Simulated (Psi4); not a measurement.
# SiH3F (SMILES F[SiH3]): B3LYP/6-31G(d) (Cartesian functions)

Aim: the energy change on altering one bond length of SiH3F at B3LYP/6-31G* (Cartesian functions), from 2 runs. 

Program for the calculation: Psi4 1.11.

2 further runs of the same task are left out: 2 set aside as unsound or not needed.

### Step 1. The structure to begin with

SiH3F has 5 atoms, charge 0, and is taken as a singlet. SMILES: `F[SiH3]`. The shape is that of a PBE0-D4/def2-TZVP optimisation.

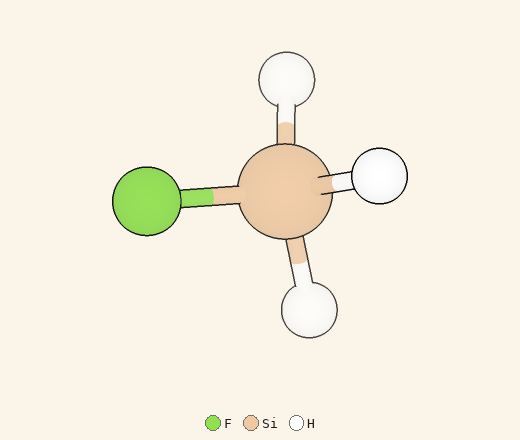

The structure, seen from a chosen angle (fluorine green, silicon light orange, hydrogen white).

### Step 2. Energy and gradient at B3LYP/6-31G(d) (Cartesian functions)

The input, job.json:

```json
{
 "schema_name": "qcschema_input",
 "schema_version": 1,
 "molecule": {
  "schema_name": "qcschema_molecule",
  "schema_version": 2,
  "symbols": ["F", "Si", "H", "H", "H"],
  "geometry": [-2.40864492, 0.30764741, 1.62138501, 0.08182514, -0.03647171, -0.05801459, -0.69504127, -0.36396125, -2.72819761, 1.4524435, -2.30149745, 0.85340032, 1.66390385, 2.25519916, 0.2331922],
  "molecular_charge": 0,
  "molecular_multiplicity": 1,
  "fix_symmetry": "c1",
  "fix_com": true,
  "fix_orientation": true
 },
 "driver": "gradient",
 "model": {
  "method": "b3lyp",
  "basis": "6-31G*"
 },
 "keywords": {
  "puream": false,
  "e_convergence": 1e-09,
  "d_convergence": 1e-08,
  "scf_type": "pk",
  "dft_radial_points": 99,
  "dft_spherical_points": 590,
  "scf_properties": ["DIPOLE", "MAYER_INDICES", "WIBERG_LOWDIN_INDICES"]
 }
}
```

The run is started by

```
psi4 --qcschema job.json -n 1 --memory 1600MB
```

stdout:

```text
[...]
                   'protocols': {'error_correction': {'default_policy': True, 'policies': None},
                                 'native_files': 'none',
[...]
  Running in c1 symmetry.
[...]
  Nuclear repulsion =   63.042807294126760
[...]
  Multiplicity = 1
[...]
  Nalpha       = 13
  Nbeta        = 13
[...]
    Number of basis functions: 40
[...]
   @RKS iter   1:  -391.13166480379442   -4.01133e-01   9.10611e-03 ADIIS/DIIS
[...]
   @RKS iter   9:  -391.18029493820347    5.68434e-14   4.47748e-09 DIIS
[...]
    Orbital Energies [Eh]
    ---------------------
    Doubly Occupied:
       1A    -66.169010     2A    -24.683600     3A     -5.317683
       4A     -3.678242     5A     -3.675047     6A     -3.675047
       7A     -1.175054     8A     -0.560719     9A     -0.448401
      10A     -0.436690    11A     -0.436687    12A     -0.344368
      13A     -0.344355
[...]
  @RKS Final Energy:  -391.18029493820347
   => Energetics <=
    Nuclear Repulsion Energy =             63.0428072941267601
    One-Electron Energy =                -667.7990043286270065
    Two-Electron Energy =                 239.8412219735994597
    DFT Exchange-Correlation Energy =     -26.2653198773027157
    Empirical Dispersion Energy =           0.0000000000000000
    VV10 Nonlocal Energy =                  0.0000000000000000
    Total Energy =                       -391.1802949382035308
[...]
 Multipole Moments:
 ------------------------------------------------------------------------------------
     Multipole            Electronic (a.u.)      Nuclear  (a.u.)        Total (a.u.)
 ------------------------------------------------------------------------------------
 L = 1.  Multiply by 2.5417464519 to convert [e a0] to [Debye]
 Dipole X            :         18.5276930          -18.1109462            0.4167467
 Dipole Y            :         -1.9054872            1.8479632           -0.0575240
 Dipole Z            :        -12.4195690           12.1386557           -0.2809133
 Magnitude           :                                                    0.5058647
[...]
  -Total Gradient:
     Atom            X                  Y                   Z
    ------   -----------------  -----------------  -----------------
       1        0.008388192157    -0.001160759035    -0.005658536316
       2       -0.003134557221     0.000446419321     0.002158589507
       3       -0.001413075630     0.000287329949     0.001645703662
       4       -0.001895804161     0.000737361262     0.000855165045
       5       -0.001944330567    -0.000310054196     0.000998737780
[...]
```

The result, in JSON:

```text
{
 "driver": "gradient",
 "model": {
  "method": "b3lyp",
  "basis": "6-31G*"
 },
 "success": true,
 "return_result": [0.008388192157351065, -0.0011607590352718626, -0.00565853631562932, -0.0031345572211514613, 0.00044641932114767614, 0.002158589506623128, -0.0014130756299888803, 0.00028732994942322343, 0.0016457036616669973, -0.001895804161471587, 0.0007373612619207826, 0.0008551650452122556, -0.0019443305674684969, -0.00031005419628289677, 0.0009987377802233854],
 "properties": {
  "calcinfo_nbasis": 40,
  "calcinfo_nmo": 40,
  "calcinfo_nalpha": 13,
  "calcinfo_nbeta": 13,
  "calcinfo_natom": 5,
  "nuclear_repulsion_energy": 63.04280729412676,
  "return_energy": -391.1802949382035,
  "return_gradient": [0.008388192157351065, -0.0011607590352718626, -0.00565853631562932, -0.0031345572211514613, 0.00044641932114767614, 0.002158589506623128, -0.0014130756299888803, 0.00028732994942322343, 0.0016457036616669973, -0.001895804161471587, 0.0007373612619207826, 0.0008551650452122556, -0.0019443305674684969, -0.00031005419628289677, 0.0009987377802233854],
  "scf_one_electron_energy": -667.799004328627,
  "scf_two_electron_energy": 239.84122197359946,
  "scf_xc_energy": -26.265319877302716,
  "scf_dipole_moment": [0.41674672681833513, -0.05752403372056669, -0.28091328279539596],
  "scf_total_energy": -391.1802949382035,
  "scf_total_gradient": [0.008388192157351065, -0.0011607590352718626, -0.00565853631562932, -0.0031345572211514613, 0.00044641932114767614, 0.002158589506623128, -0.0014130756299888803, 0.00028732994942322343, 0.0016457036616669973, -0.001895804161471587, 0.0007373612619207826, 0.0008551650452122556, -0.0019443305674684969, -0.00031005419628289677, 0.0009987377802233854],
  "scf_iterations": 9
 }
}
```

Run time: 9.6 s. Hardware: 1 thread of AMD EPYC 7R43 (Zen 3), shared host; peak memory 0.52 GiB.

### Step 3. The distorted shape

The input, fh3si.json:

```json
{
 "schema_name": "qcschema_input",
 "schema_version": 1,
 "molecule": {
  "schema_name": "qcschema_molecule",
  "schema_version": 2,
  "symbols": ["F", "Si", "H", "H", "H"],
  "geometry": [-1.47638822, 0.70064242, 4.8256651, 1.01408184, 0.35652329, 3.1462655, -0.69504127, -0.36396125, -2.72819761, 2.3847002, -1.90850244, 4.05768041, 2.59616055, 2.64819416, 3.43747229],
  "molecular_charge": 0,
  "molecular_multiplicity": 1,
  "fix_symmetry": "c1",
  "fix_com": true,
  "fix_orientation": true
 },
 "driver": "gradient",
 "model": {
  "method": "b3lyp",
  "basis": "6-31G*"
 },
 "keywords": {
  "puream": false,
  "e_convergence": 1e-09,
  "d_convergence": 1e-08,
  "scf_type": "pk",
  "dft_radial_points": 99,
  "dft_spherical_points": 590,
  "scf_properties": ["QUADRUPOLE", "WIBERG_LOWDIN_INDICES", "MAYER_INDICES"]
 }
}
```

The run is started by

```
psi4 --qcschema fh3si.json -n 1 --memory 1600MB
```

stdout:

```text
[...]
                   'protocols': {'error_correction': {'default_policy': True, 'policies': None},
                                 'native_files': 'none',
[...]
  Running in c1 symmetry.
[...]
  Nuclear repulsion =   59.412045538277532
[...]
  Multiplicity = 1
[...]
  Nalpha       = 13
  Nbeta        = 13
[...]
    Number of basis functions: 40
[...]
   @RKS iter   1:  -390.92525113041302   -3.71713e-01   1.00790e-02 ADIIS/DIIS
[...]
   @RKS iter  11:  -391.01417730112598   -7.16227e-12   8.77209e-09 DIIS
[...]
    Orbital Energies [Eh]
    ---------------------
    Doubly Occupied:
       1A    -66.224286     2A    -24.718026     3A     -5.367575
       4A     -3.728004     5A     -3.726609     6A     -3.723795
       7A     -1.205940     8A     -0.577411     9A     -0.473716
      10A     -0.465725    11A     -0.450972    12A     -0.373585
      13A     -0.234608
[...]
  @RKS Final Energy:  -391.01417730112598
   => Energetics <=
    Nuclear Repulsion Energy =             59.4120455382775319
    One-Electron Energy =                -659.6529647857087184
    Two-Electron Energy =                 235.3489304113213620
    DFT Exchange-Correlation Energy =     -26.1221884650161442
    Empirical Dispersion Energy =           0.0000000000000000
    VV10 Nonlocal Energy =                  0.0000000000000000
    Total Energy =                       -391.0141773011259829
[...]
 Multipole Moments:
 ------------------------------------------------------------------------------------
     Multipole            Electronic (a.u.)      Nuclear  (a.u.)        Total (a.u.)
 ------------------------------------------------------------------------------------
 L = 1.  Multiply by 2.5417464519 to convert [e a0] to [Debye]
 Dipole X            :         -4.5323818            5.1954713            0.6630895
 Dipole Y            :        -11.6200504           11.6728383            0.0527879
 Dipole Z            :        -91.6321746           92.2456580            0.6134834
 Magnitude           :                                                    0.9048956
 L = 2.  Multiply by 1.3450342976 to convert [e a0^2] to [Debye ang]
 Quadrupole XX       :        -61.7537354           46.9244943          -14.8292411
 Quadrupole XY       :          1.9601238           -1.6712697            0.2888542
[...]
  -Total Gradient:
     Atom            X                  Y                   Z
    ------   -----------------  -----------------  -----------------
       1        0.005420576808    -0.000027341390     0.001655489181
       2        0.004120711405     0.002495475233     0.019696708250
       3       -0.009072199542    -0.003755007607    -0.030670010105
       4       -0.000075918926     0.003862739357     0.004226793418
       5       -0.000375145860    -0.002575159741     0.005102348255
[...]
```

The result, in JSON:

```text
{
 "driver": "gradient",
 "model": {
  "method": "b3lyp",
  "basis": "6-31G*"
 },
 "success": true,
 "return_result": [0.005420576807826233, -2.734139019656273e-05, 0.0016554891806485894, 0.004120711405197187, 0.002495475232992015, 0.019696708250479034, -0.0090721995419236, -0.003755007606649899, -0.030670010105244342, -7.591892600207484e-05, 0.0038627393569475033, 0.004226793417897348, -0.0003751458601525398, -0.0025751597414131605, 0.005102348255206468],
 "properties": {
  "calcinfo_nbasis": 40,
  "calcinfo_nmo": 40,
  "calcinfo_nalpha": 13,
  "calcinfo_nbeta": 13,
  "calcinfo_natom": 5,
  "nuclear_repulsion_energy": 59.41204553827753,
  "return_energy": -391.014177301126,
  "return_gradient": [0.005420576807826233, -2.734139019656273e-05, 0.0016554891806485894, 0.004120711405197187, 0.002495475232992015, 0.019696708250479034, -0.0090721995419236, -0.003755007606649899, -0.030670010105244342, -7.591892600207484e-05, 0.0038627393569475033, 0.004226793417897348, -0.0003751458601525398, -0.0025751597414131605, 0.005102348255206468],
  "scf_one_electron_energy": -659.6529647857087,
  "scf_two_electron_energy": 235.34893041132136,
  "scf_xc_energy": -26.122188465016144,
  "scf_dipole_moment": [0.6630894964496514, 0.05278790414900314, 0.6134833591934239],
  "scf_total_energy": -391.014177301126,
  "scf_total_gradient": [0.005420576807826233, -2.734139019656273e-05, 0.0016554891806485894, 0.004120711405197187, 0.002495475232992015, 0.019696708250479034, -0.0090721995419236, -0.003755007606649899, -0.030670010105244342, -7.591892600207484e-05, 0.0038627393569475033, 0.004226793417897348, -0.0003751458601525398, -0.0025751597414131605, 0.005102348255206468],
  "scf_iterations": 11
 }
}
```

Wall time 10 s (1 thread of AMD EPYC 7R43 (Zen 3), shared host); peak memory 0.5 GiB.

### Step 4. What came out

Level: B3LYP/6-31G* (Cartesian functions).

```
                                                          quantity          value
                                         first shape: total energy  -391.18029 Eh
                                        first shape: dipole moment         1.29 D
                                          first shape: HOMO energy       -9.37 eV
                                          first shape: LUMO energy        0.08 eV
                                        first shape: HOMO–LUMO gap        9.45 eV
                             first shape: largest force on an atom     0.524 eV/Å
                                     distorted shape: total energy  -391.01418 Eh
                                    distorted shape: dipole moment         2.30 D
                                      distorted shape: HOMO energy       -6.38 eV
                                      distorted shape: LUMO energy       -3.85 eV
                                    distorted shape: HOMO–LUMO gap        2.54 eV
                         distorted shape: largest force on an atom     1.656 eV/Å
energy change with the Si2–H3 bond stretched from 1.482 to 3.260 Å       4.520 eV
```

In words: One bond (distorted shape) is far stretched, which a spin-restricted single reference describes badly; a broken-symmetry solution may lie lower. With the Si2–H3 bond stretched from 1.482 to 3.260 Å the energy rises by 4.52 eV (436 kJ/mol). The first shape isn't relaxed at this level, so the change isn't measured from a minimum. A restricted reference can't describe the breaking bond well at this length. The largest force (first shape) is 0.52 eV/Å: the shape isn't a stationary point for this species at this level.
